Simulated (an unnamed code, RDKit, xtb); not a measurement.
**C5H9NSSi: which of the isomers drawn lies lowest?**

A sample of isomers of C5H9NSSi is drawn. Aim: find which of them has the lowest free energy at 298.15 K, then its properties. The sample is small against all isomers, and the most stable one of this formula need not be in it.

The funnel: GFN2-xTB relaxations, single points with a density functional, relaxations at B3LYP/def2-SVP, harmonic vibrations (at GFN2-xTB), and a last energy at a higher level. All values are calculated.

## (1) Possible bonding patterns

Isomers were taken from a list of plausible structures; this is a sample, not all of them. That gives 14 candidates.

```
label                   SMILES     spin
 c027        N#CC[Si@@H]1CCSC1  singlet
 c046        Cc1csc(N[SiH3])c1  singlet
 c095          [SiH3]SCn1cccc1  singlet
 c192        CS[Si]1(N)C=CC=C1  singlet
 c193  C#C[C@H]([SiH3])CC(N)=S  singlet
 c339    CS[C@@H]1CC[Si@H]1C#N  singlet
 c463   CCS[Si@@H]1C[C@@H]1C#N  singlet
 c676          N[SiH2]Cc1cccs1  singlet
 c699        CC#C/C=N\[SiH2]SC  singlet
 c721        CSc1ccn([SiH3])c1  singlet
 c790    C=CC[C@H](C#N)S[SiH3]  singlet
 c845      C[SiH2]/C=C(\C#N)SC  singlet
 c881    CS[Si@@H]1CC[C@H]1C#N  singlet
 c932        [SiH3]SC1=CN=CCC1  singlet
```

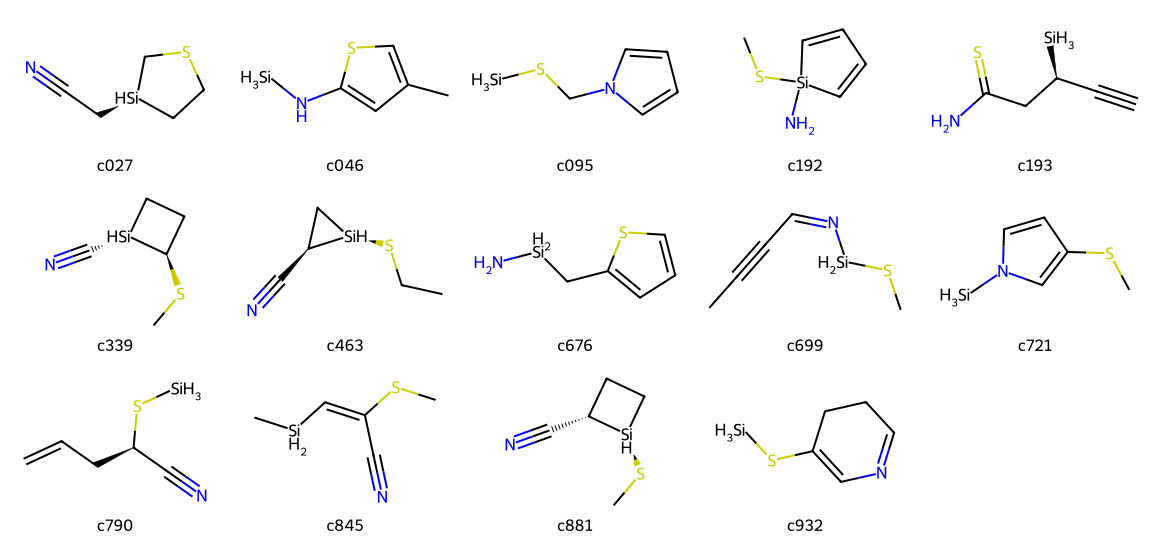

Structural formulas of the candidates.

Candidates are built by distance geometry, with a force field where one applies, in up to four conformers (letters a to d).

## (2) First filter: tight binding

All 44 starts are relaxed the same way. One of them, c339b (taken from a list of plausible isomers, embedded by distance geometry and MMFF94), in full:

File start.xyz:

```xyz
17
c339b
C      1.291532     0.688177    -1.600456
C      0.187098     0.089794     0.818836
C      1.406697    -0.505219     1.635652
C      0.649088    -1.749891     2.181214
C     -1.508057     0.199756     3.562793
N     -1.760053     0.829153     4.413337
S      0.131573    -0.566190    -0.887936
Si    -1.025860    -0.840655     2.019155
H      2.301789     0.579284    -1.101721
H      1.395272     0.450545    -2.700132
H      0.881680     1.709215    -1.507359
H      0.081405     1.160133     0.878109
H      2.274631    -0.753479     1.039122
H      1.779272     0.165246     2.442885
H      0.703916    -2.670858     1.539165
H      0.946958    -2.048064     3.206748
H     -2.094687    -1.629018     1.384665
```

On the command line:

```console
xtb start.xyz --gfn 2 --opt
```

The log of the run, cut to the lines that bear on the results:

```text
* xtb version 6.7.1
[...]
          :  # basis functions                  53          :
[...]
          :  # electrons                        44          :
[...]
          :  Hamiltonian                  GFN2-xTB          :
[...]
          :  net charge                          0          :
          :  unpaired electrons                  0          :
[...]
   *** convergence criteria satisfied after 14 iterations ***
[...]
   *** GEOMETRY OPTIMIZATION CONVERGED AFTER 37 ITERATIONS ***
[...]
   *** convergence criteria satisfied after 3 iterations ***
[...]
         ::                     SUMMARY                     ::
         :::::::::::::::::::::::::::::::::::::::::::::::::::::
         :: total energy             -23.100413417773 Eh    ::
         :: gradient norm              0.000804316609 Eh/a0 ::
         :: HOMO-LUMO gap              2.451239470698 eV    ::
         ::.................................................::
         :: SCC energy               -23.423777532922 Eh    ::
         :: -> isotropic ES            0.027132567056 Eh    ::
         :: -> anisotropic ES          0.001142688573 Eh    ::
         :: -> anisotropic XC          0.027567497481 Eh    ::
         :: -> dispersion             -0.013559290088 Eh    ::
         :: repulsion energy           0.323364115149 Eh    ::
         :: add. restraining           0.000000000000 Eh    ::
         :: total charge               0.000000000000 e     ::
         :::::::::::::::::::::::::::::::::::::::::::::::::::::
[...]
        22        2.0000           -0.3576177              -9.7313 (HOMO)
        23                         -0.2675364              -7.2800 (LUMO)
[...]
     #   Z          covCN         q      C6AA      α(0)
     1   6          3.744    -0.041    21.378     6.596
     2   6          3.764    -0.070    21.888     6.669
     3   6          4.102    -0.058    21.530     6.590
     4   6          3.721    -0.157    23.664     6.948
     5   6          1.790     0.004    31.114     9.015
     6   7          0.911    -0.185    25.010     7.233
     7  16          2.003    -0.248   151.682    20.729
     8  14          3.883     0.498    96.799    18.817
     9   1          0.925     0.045     2.385     2.415
    10   1          0.925     0.054     2.267     2.355
    11   1          0.925     0.044     2.403     2.424
    12   1          0.925     0.023     2.695     2.567
    13   1          0.925     0.033     2.543     2.494
    14   1          0.924     0.024     2.679     2.560
[...]
     #   Z sym  total        # sym  WBO       # sym  WBO       # sym  WBO
 ---------------------------------------------------------------------------
     1   6      3.982 --     7      1.007     9      0.986    11      0.985
                            10      0.982
     2   6      3.953 --     3      1.016     7      1.004    12      0.977
                             8      0.828
     3   6      3.995 --     4      1.017     2      1.016    13      0.984
                            14      0.982
     4   6      3.987 --     3      1.017    15      0.982    16      0.978
                             8      0.891
     5   6      3.890 --     6      2.923     8      0.852
     6   7      3.028 --     5      2.923
     7  16      2.085 --     1      1.007     2      1.004
     8  14      3.526 --     4      0.891    17      0.874     5      0.852
                             2      0.828
[...]
molecular dipole:
                 x           y           z       tot (Debye)
 q only:        0.327      -0.528       0.029
   full:        1.192      -0.505      -0.395       3.440
molecular quadrupole (traceless):
[...]
          | TOTAL ENERGY              -23.100413417773 Eh   |
          | GRADIENT NORM               0.000804316609 Eh/α |
          | HOMO-LUMO GAP               2.451239470698 eV   |
           -------------------------------------------------
[...]
```

## (3) The minima found

44 of the 44 relaxations converged; 2 ended on a minimum already found. 42 distinct structures remain, the lowest 22 here:

```
label  start           SMILES after     spin  energy (kcal/mol)
c095a  drawn        [SiH3]SCn1cccc1  singlet                0.0
c046b  drawn      Cc1csc(N[SiH3])c1  singlet                2.0
c046a  drawn      Cc1csc(N[SiH3])c1  singlet                2.2
c095b  drawn        [SiH3]SCn1cccc1  singlet                3.0
c721a  drawn      CSc1ccn([SiH3])c1  singlet                3.9
c932a  drawn      [SiH3]SC1=CN=CCC1  singlet               17.6
c676a  drawn        N[SiH2]Cc1cccs1  singlet               18.3
c676d  drawn        N[SiH2]Cc1cccs1  singlet               18.6
c676b  drawn        N[SiH2]Cc1cccs1  singlet               19.5
c676c  drawn        N[SiH2]Cc1cccs1  singlet               19.7
c699a  drawn      CC#C/C=N\[SiH2]SC  singlet               41.1
c699c  drawn      CC#C/C=N\[SiH2]SC  singlet               41.4
c699b  drawn      CC#C/C=N\[SiH2]SC  singlet               41.5
c192a  drawn      CS[Si]1(N)C=CC=C1  singlet               42.0
c192d  drawn      CS[Si]1(N)C=CC=C1  singlet               42.4
c699d  drawn      CC#C/C=N\[SiH2]SC  singlet               42.8
c881b  drawn  CS[Si@@H]1CC[C@H]1C#N  singlet               42.9
c192b  drawn      CS[Si]1(N)C=CC=C1  singlet               42.9
c881a  drawn  CS[Si@@H]1CC[C@H]1C#N  singlet               43.0
c881d  drawn  CS[Si@@H]1CC[C@H]1C#N  singlet               43.9
c790b  drawn  C=CC[C@H](C#N)S[SiH3]  singlet               44.4
c790a  drawn  C=CC[C@H](C#N)S[SiH3]  singlet               44.4
```

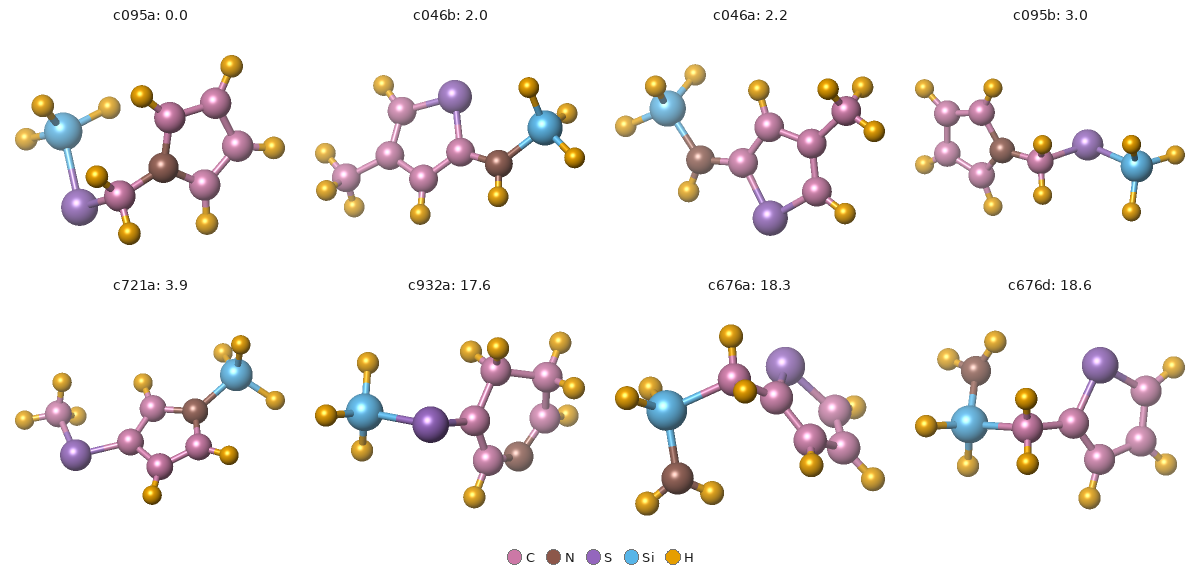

The 8 lowest minima that did not fall apart, with their GFN2-xTB energies in kcal/mol.

## (4) Screening with a density functional

A choice of the minima (the low ones first, few conformers of a pattern, up to a cap) and the lowest that fell apart get a single point at r2SCAN-D4/def2-SVP on the tight-binding geometry, and one at HF/STO-3G for comparison. The lowest singlets are also tried as triplets at the same geometry (label ending in t). Within 30 kcal/mol but not screened, among others: c676b, c676c. The first, c095a:

File input.yaml:

```yaml
crystal:
  periodic: [false, false, false]
  atoms:
    - {symbol: C, position_ang: [-2.302569, 0.281083, -0.342527]}
    - {symbol: C, position_ang: [-0.702937, -0.670908, -1.965729]}
    - {symbol: C, position_ang: [0.633318, -0.950697, -1.987256]}
    - {symbol: C, position_ang: [1.147349, -0.621948, -0.715130]}
    - {symbol: C, position_ang: [0.104784, -0.148945, 0.029496]}
    - {symbol: N, position_ang: [-1.026936, -0.192468, -0.731661]}
    - {symbol: S, position_ang: [-2.719138, 1.933427, -1.062475]}
    - {symbol: Si, position_ang: [-1.112250, 3.138646, -0.302415]}
    - {symbol: H, position_ang: [-1.511531, 4.475326, -0.699533]}
    - {symbol: H, position_ang: [0.136082, 2.698729, -0.908229]}
    - {symbol: H, position_ang: [-1.097357, 2.950564, 1.144899]}
    - {symbol: H, position_ang: [-2.357709, 0.369893, 0.743103]}
    - {symbol: H, position_ang: [-3.094278, -0.377148, -0.704157]}
    - {symbol: H, position_ang: [-1.450426, -0.768461, -2.728304]}
    - {symbol: H, position_ang: [1.185789, -1.349535, -2.814702]}
    - {symbol: H, position_ang: [2.163885, -0.726015, -0.390639]}
    - {symbol: H, position_ang: [0.074901, 0.191433, 1.046410]}
basis:
  gaussian:
    orbitals: def2-SVP
hamiltonian:
  xc: r2scan
  dispersion: d4
scf:
  lower_state_search: off
```

On the command line:

```console
dft run input.yaml --threads 4 --pin off --max-ram 7830MiB --events-out events.jsonl --progress --plain --runs-dir runs
```

The log of the run, cut to the lines that bear on the results:

```text
Warning: RAYON_NUM_THREADS=4 ignored (pool sized by the plan → 4); use --threads N
Functional definition: r2SCAN
  name "r2SCAN"
[...]
1885 factors; their error is unknown
[...]
mean field -25518.29545969 eV, -937.7800612216 hartree, gradient 2.4e-6 eV, S^2 0.000000; 0 other end points of the search recorded, 0 dependent functions left out
reference -25518.29547177 eV, -937.7800616657 hartree; 38, 38 occupied and 127, 127 virtual orbitals, 1885 factors
Total energy: -25518.44233838 eV, -937.7854589139 hartree
Checks for a lower state left out: stability, starts, cluster_reference, orbital_swaps, neighbouring_geometries, increment
```

Run time: 2.8 s. Hardware: 4 threads of Arm Neoverse V1, shared host; peak memory 0.24 GiB.

Relative energies in kcal/mol, each column from its lowest structure that stays in one piece:

```
 label             SMILES     spin  GFN2-xTB  HF/STO-3G  r2SCAN-D4/def2-SVP
 c676a    N[SiH2]Cc1cccs1  singlet      18.3        3.9                 0.0
 c676d    N[SiH2]Cc1cccs1  singlet      18.6        4.8                 1.8
 c046a  Cc1csc(N[SiH3])c1  singlet       2.2        2.8                 9.0
 c046b  Cc1csc(N[SiH3])c1  singlet       2.0        3.9                 9.3
 c095a    [SiH3]SCn1cccc1  singlet       0.0       14.8                13.5
 c721a  CSc1ccn([SiH3])c1  singlet       3.9        0.0                15.6
 c095b    [SiH3]SCn1cccc1  singlet       3.0       16.0                15.8
 c932a  [SiH3]SC1=CN=CCC1  singlet      17.6       20.1                26.9
c676at    N[SiH2]Cc1cccs1  triplet         –          –                82.5
c046at  Cc1csc(N[SiH3])c1  triplet         –          –                89.4
```

Measured from c676a, GFN2-xTB misplaces c095a by 32 kcal/mol against r2SCAN-D4/def2-SVP, so minima dropped on its energies alone could hide the lowest isomer.

## (5) Relaxing the best candidates

4 candidates are relaxed at B3LYP/def2-SVP (chosen among the lowest in one piece, one conformer a pattern). The first, c676a:

File input.yaml:

```yaml
basis:
  gaussian: {orbitals: def2-SVP}
crystal:
  periodic: [false, false, false]
  atoms:
    - {symbol: C, position_ang: [-1.061757, -0.801966, -0.283141]}
    - {symbol: C, position_ang: [-0.395472, -0.297345, 0.934449]}
    - {symbol: C, position_ang: [0.936365, -0.245680, 1.211412]}
    - {symbol: C, position_ang: [1.230238, 0.374300, 2.448677]}
    - {symbol: C, position_ang: [0.118849, 0.796312, 3.097855]}
    - {symbol: "N", position_ang: [0.211118, 1.252392, -1.838663]}
    - {symbol: S, position_ang: [-1.315637, 0.441007, 2.209251]}
    - {symbol: Si, position_ang: [-1.357489, 0.619460, -1.531679]}
    - {symbol: H, position_ang: [0.850810, 1.356562, -1.066326]}
    - {symbol: H, position_ang: [0.322690, 2.014199, -2.487229]}
    - {symbol: H, position_ang: [-2.332226, 1.549442, -0.941571]}
    - {symbol: H, position_ang: [-1.851990, 0.085861, -2.799609]}
    - {symbol: H, position_ang: [-0.437000, -1.566314, -0.743731]}
    - {symbol: H, position_ang: [-2.017035, -1.257819, -0.028740]}
    - {symbol: H, position_ang: [1.687265, -0.652016, 0.556187]}
    - {symbol: H, position_ang: [2.227896, 0.495218, 2.832709]}
    - {symbol: H, position_ang: [0.039676, 1.291067, 4.045090]}
hamiltonian: {xc: {name: B3LYP}}
scf: {lower_state_search: "off"}
relax: {f_tol: 0.006}
```

On the command line:

```console
dft run input.yaml --threads 4 --pin off --max-ram 7830MiB --events-out events.jsonl --progress --plain --runs-dir runs
```

The log of the run, cut to the lines that bear on the results:

```text
Warning: RAYON_NUM_THREADS=4 ignored (pool sized by the plan → 4); use --threads N
[...]
Functional definition: B3LYP
  name "B3LYP"
[...]
1834 factors; integrals over basis functions are off by at most 3.6e-4 eV
[...]
mean field -25525.21316113 eV, -938.0342820607 hartree, gradient 4.1e-6 eV, S^2 0.000000; 0 other end points of the search recorded, 0 dependent functions left out
[...]
reference -25525.21346643 eV, -938.0342932800 hartree; 38, 38 occupied and 127, 127 virtual orbitals, 1834 factors
relax step   1: F+E_penalty+E_count = -25525.21316113 eV  Δ(F+E_penalty+E_count) = +0.000e0 eV  max|allowed force component| = 6.034e-1 eV/Å  Δτ_max = 0.0000 Å  (17 SCF iters, accepted)
[...]
relax step   5: F+E_penalty+E_count = -25525.33374637 eV  Δ(F+E_penalty+E_count) = -2.457e-3 eV  max|allowed force component| = 7.917e-2 eV/Å  Δτ_max = 0.0857 Å  (20 SCF iters, accepted)
[...]
Atom 8 at     0.768764     1.697781    -1.136326 Å, force    -0.000733     0.000212     0.000503 eV/Å
Atom 9 at     0.378317     1.815447    -2.754791 Å, force     0.000015     0.000371    -0.000429 eV/Å
Atom 10 at    -2.349682     1.554789    -1.036132 Å, force     0.000253    -0.000051    -0.000034 eV/Å
Atom 11 at    -1.835572     0.032585    -2.843788 Å, force    -0.000203    -0.000226    -0.000075 eV/Å
Atom 12 at    -0.498711    -1.575207    -0.724855 Å, force     0.000048     0.000669     0.000228 eV/Å
Atom 13 at    -2.086736    -1.202862    -0.030698 Å, force     0.000690     0.000278     0.000134 eV/Å
Atom 14 at     1.694491    -0.587458     0.533559 Å, force    -0.000670    -0.000045    -0.000058 eV/Å
Atom 15 at     2.268502     0.477745     2.890210 Å, force    -0.000640    -0.000339     0.000123 eV/Å
Atom 16 at     0.074264     1.181851     4.196123 Å, force     0.000513    -0.000029     0.000094 eV/Å
Dipole moment:     0.184999     0.136637    -0.088146 e Å
Checks for a lower state left out: stability, starts, cluster_reference, orbital_swaps, neighbouring_geometries, increment
```

Wall time 53 s (4 threads of Arm Neoverse V1, shared host); peak memory 0.48 GiB.

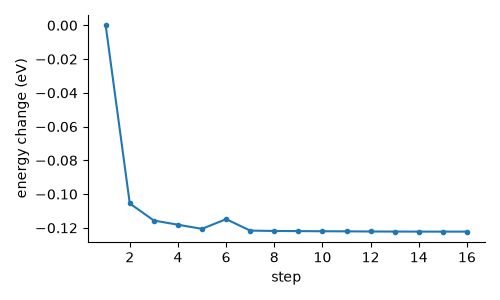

Energy along the run, all evaluated steps.

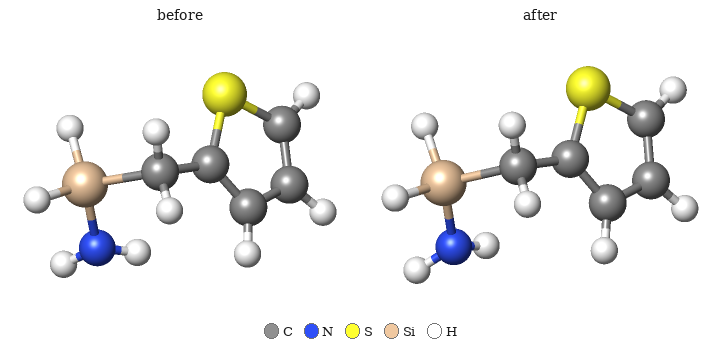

Before and after, at one scale.

After the run. Some bond lengths: C1–C2 1.500 Å, C2–C3 1.378 Å, C3–C4 1.430 Å, C4–C5 1.371 Å, C2–S7 1.747 Å, C5–S7 1.733 Å, C1–Si8 1.905 Å, N6–Si8 1.737 Å, N6–H9 1.017 Å, N6–H10 1.016 Å, Si8–H11 1.500 Å, Si8–H12 1.494 Å, C1–H13 1.103 Å, C1–H14 1.103 Å, C3–H15 1.092 Å, C4–H16 1.092 Å. Some angles: C1–C2–C3 128.5°, C1–C2–S7 121.4°, C3–C2–S7 110.1°, C2–C1–Si8 112.7°, C2–C3–C4 113.5°, C3–C4–C5 112.8°, C4–C5–S7 111.3°, C2–S7–C5 92.3°, C1–Si8–N6 108.1°, C2–C1–H13 109.4°.

## (6) After refinement

```
label     spin  r2SCAN-D4/def2-SVP (kcal/mol)  B3LYP/def2-SVP, relaxed (kcal/mol)  time
c676a  singlet                            0.0                                 0.0  53 s
c046a  singlet                            9.0                                 7.2  30 s
c095a  singlet                           13.5                                10.6  35 s
c721a  singlet                           15.6                                12.1  51 s
```

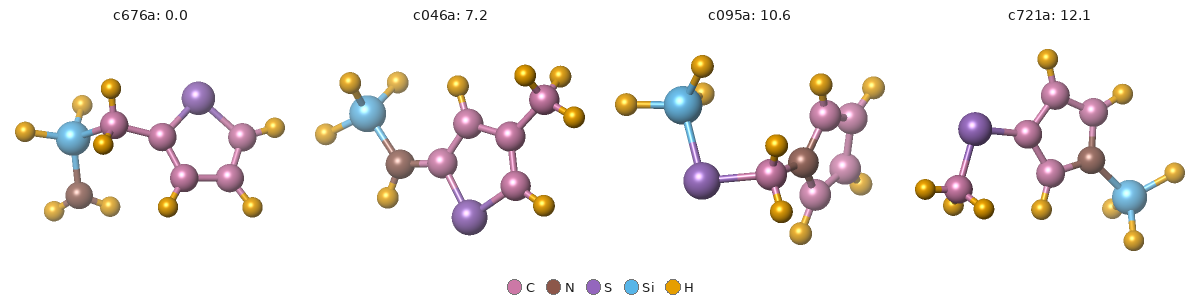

The relaxed structures, with energies at B3LYP/def2-SVP in kcal/mol.

## (7) Harmonic analysis of the finalists

The lowest few in one piece go on as finalists (c721a drops out). In this search the thermal terms come from GFN2-xTB at its own nearest minimum. The first, c676a:

File start.xyz:

```xyz
17
c676a
C     -1.097737    -0.773007    -0.262940
C     -0.408279    -0.289057     0.978272
C      0.943882    -0.222745     1.237541
C      1.253259     0.353926     2.508845
C      0.135551     0.729554     3.207379
N      0.244000     1.280964    -1.901313
S     -1.309939     0.378995     2.317207
Si    -1.318073     0.601381    -1.563352
H      0.768764     1.697781    -1.136326
H      0.378317     1.815447    -2.754791
H     -2.349682     1.554789    -1.036132
H     -1.835572     0.032585    -2.843788
H     -0.498711    -1.575207    -0.724855
H     -2.086736    -1.202862    -0.030698
H      1.694491    -0.587458     0.533559
H      2.268502     0.477745     2.890210
H      0.074264     1.181851     4.196123
```

On the command line:

```console
xtb start.xyz --gfn 2 --ohess tight
```

The log of the run, cut to the lines that bear on the results:

```text
* xtb version 6.7.1
[...]
          :  # basis functions                  53          :
[...]
          :  # electrons                        44          :
[...]
          :  Hamiltonian                  GFN2-xTB          :
[...]
          :  net charge                          0          :
          :  unpaired electrons                  0          :
[...]
   *** convergence criteria satisfied after 13 iterations ***
[...]
   *** GEOMETRY OPTIMIZATION CONVERGED AFTER 16 ITERATIONS ***
[...]
   *** convergence criteria satisfied after 3 iterations ***
[...]
         ::                     SUMMARY                     ::
         :::::::::::::::::::::::::::::::::::::::::::::::::::::
         :: total energy             -23.187464922140 Eh    ::
         :: gradient norm              0.000374053438 Eh/a0 ::
         :: HOMO-LUMO gap              3.621394418935 eV    ::
         ::.................................................::
         :: SCC energy               -23.519101966255 Eh    ::
         :: -> isotropic ES            0.025806126151 Eh    ::
         :: -> anisotropic ES          0.006016052214 Eh    ::
         :: -> anisotropic XC          0.009078579362 Eh    ::
         :: -> dispersion             -0.015571742301 Eh    ::
         :: repulsion energy           0.331637044115 Eh    ::
         :: add. restraining           0.000000000000 Eh    ::
         :: total charge              -0.000000000000 e     ::
         :::::::::::::::::::::::::::::::::::::::::::::::::::::
[...]
        22        2.0000           -0.3625159              -9.8646 (HOMO)
        23                         -0.2294322              -6.2432 (LUMO)
[...]
molecular dipole:
                 x           y           z       tot (Debye)
 q only:       -0.010       0.419      -0.727
   full:        0.397       0.349      -0.382       1.658
molecular quadrupole (traceless):
[...]
          | TOTAL ENERGY              -23.187464922148 Eh   |
          | TOTAL ENTHALPY            -23.052187220631 Eh   |
          | TOTAL FREE ENERGY         -23.097893691847 Eh   |
          | GRADIENT NORM               0.000374081190 Eh/α |
[...]
```

## (8) Zero-point energy and free-energy terms

As xtb prints them, at 298.15 K, with its own treatment of low modes:

```
label             SMILES     spin  lowest mode (cm⁻¹)  zero-point (kcal/mol)  G − E (kcal/mol)
c676a    N[SiH2]Cc1cccs1  singlet                  38                   78.2              56.2
c046a  Cc1csc(N[SiH3])c1  singlet                  57                   76.8              54.5
c095a    [SiH3]SCn1cccc1  singlet                  26                   78.0              56.1
```

[end of part 1 of 2]
